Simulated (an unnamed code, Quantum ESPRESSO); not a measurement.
# BaTiO3 (cubic perovskite): bulk modulus from a few volumes

How stiff is cubic perovskite BaTiO3 under hydrostatic load? Each row scales the relaxed cell evenly and relaxes the atoms. The symmetry of the cell is held, so distortions that would lower it, which this phase may prefer, aren't tested. The phase is followed to these pressures whether or not it stays the stable one.

Calculated with the unnamed code, PBEsol, PAW files of the set soft_1, cutoff 600 eV, Fermi–Dirac smearing 0.02 eV, k-mesh 7×7×7, no spin polarisation, no spin-orbit coupling.

Reference cell, relaxed at zero pressure with PBEsol (Pm-3m): a = 3.9700 Å, b = 3.9700 Å, c = 3.9700 Å, α = 90.00°, β = 90.00°, γ = 90.00°.

```
atom       x       y       z
  Ba  0.0000  0.0000  0.0000
  Ti  0.5000  0.5000  0.5000
   O  0.5000  0.5000  0.0000
   O  0.5000  0.0000  0.5000
   O  0.0000  0.5000  0.5000
```

```
V (Å³/atom)    V/V0  P (GPa)  E − E0 (meV/atom)
    12.0136  0.9600    8.057               12.1
    12.2639  0.9800    3.801                2.9
    12.7645  1.0200   −3.424                2.7
    13.0148  1.0400   −6.481               10.5
    13.2651  1.0600   −9.217               22.8
```

V0 = 12.5142 Å³ an atom, where the residual pressure P0 is −0.010 GPa. **Question.** Fit the Birch–Murnaghan law and give the pressure and the energy at V = 11.7634 Å³ an atom, a row left out above.

With the Eulerian strain f = ½[(V0/V)^(2/3) − 1] and F = (P − P0)/[3f(1 + 2f)^(5/2)], the third-order law is the line F = B0 + (3/2) B0 (B′ − 4) f.

```csv
f,F (GPa)
0.01380,182.10
0.00678,181.15
−0.00656,179.35
−0.01290,178.44
−0.01905,177.52
```

A straight line through the 5 rows: the means are −0.003586 for f and 179.71 for F, Σ(Δx)² = 0.0007445 and ΣΔxΔy = 0.1032, so the slope is 0.1032/0.0007445 = 138.69 and the intercept 179.71 − (138.69)(−0.003586) = 180.21.

Hence B0 = 180.2 GPa and B′ = 4 + (138.7)/(1.5 × 180.2) = 4.51. For the withheld volume f = 0.02105, F = 183.13 GPa and P = 12.81 GPa, an extrapolation past the fitted rows. The run itself gives 12.81 GPa, so the estimate misses by 0.00 GPa, a rounding's worth.

Integrating the same law gives E − E0 = (9/2) B0 V0 f²[1 + (B′ − 4) f] + P0(V0 − V), with 1 GPa Å³ = 6.2415 meV: 28.3 meV an atom. The run itself gives 28.3 meV, so the estimate misses by 0.0 meV, a rounding's worth.

The same fit over all rows at other levels or in other programs gives B0 = 181 GPa with r2SCAN (unnamed code), 180 GPa with PBEsol (Quantum ESPRESSO, PseudoDojo) and 181 GPa with PBEsol (Quantum ESPRESSO, GBRV).

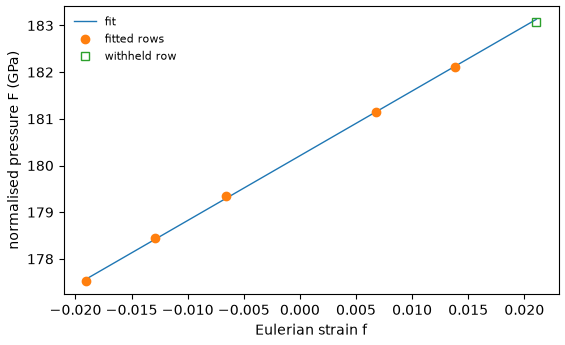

The fitted law, the rows behind it and the withheld row.

Wall times in the study that this comes from, which may hold more runs than are used here (BaTiO3, 5 atoms, k-mesh 7×7×7), on shared hosts:

| program | run | level | cutoff | hardware | runs | wall time |
| --- | --- | --- | --- | --- | --- | --- |
| unnamed code | cell relaxation | PBEsol | 600 eV | 3 threads of Intel Xeon at 2.80GHz (Skylake/Cascade Lake) | 1 | 10 s |
| unnamed code | relaxation of atoms and bands | PBEsol | 600 eV | 3 threads of Intel Xeon at 2.80GHz (Skylake/Cascade Lake) | 7 | 6.3 to 9.2 s each |
| unnamed code | cell relaxation | r2SCAN | 600 eV | 4 threads of Intel Xeon Platinum 8488C (Sapphire Rapids) | 1 | 4.1 s |
| unnamed code | relaxation of atoms and bands | r2SCAN | 600 eV | 4 threads of Intel Xeon Platinum 8488C (Sapphire Rapids) | 7 | 3.8 to 5.8 s each |

[Logs are printed without paths, hosts, clocks, repeated set-up lines and the standing remarks that a program may print on its own settings, such as how far it seeks lower states.]

[This study's Quantum ESPRESSO runs used version 7.5.]
